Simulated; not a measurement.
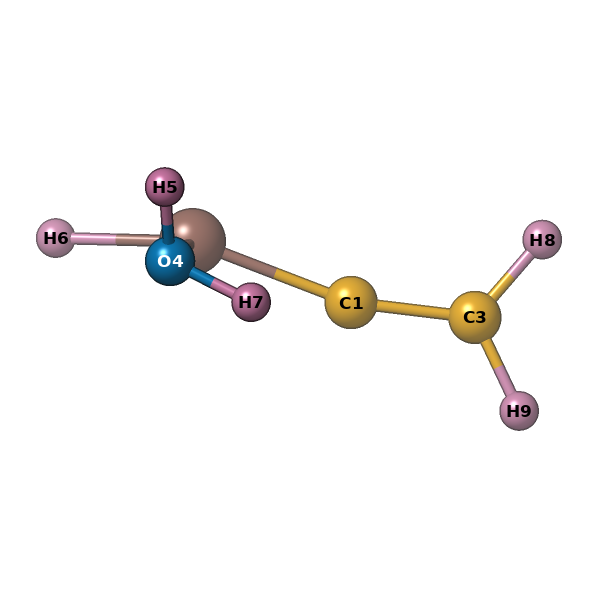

Al2 lies behind O4. The molecule seen nearly along the O4–Al2 bond, O4 in front. Distant atoms are faded towards the background colour. The computed structure is the end point of a PBE0-D4/def2-TZVP optimisation. No frequency run is at hand to confirm it as a minimum.

### What is the torsion angle H5–O4–Al2–C1? The sign is positive where the front bond must turn clockwise to cover the back bond.

111°, anticlinal.

The PBE0-D4/def2-TZVP run behind this (9 atoms in its input) took 44 s of wall time on 2 threads of Intel Xeon Platinum 8488C. The host was shared, and the program was a development build.
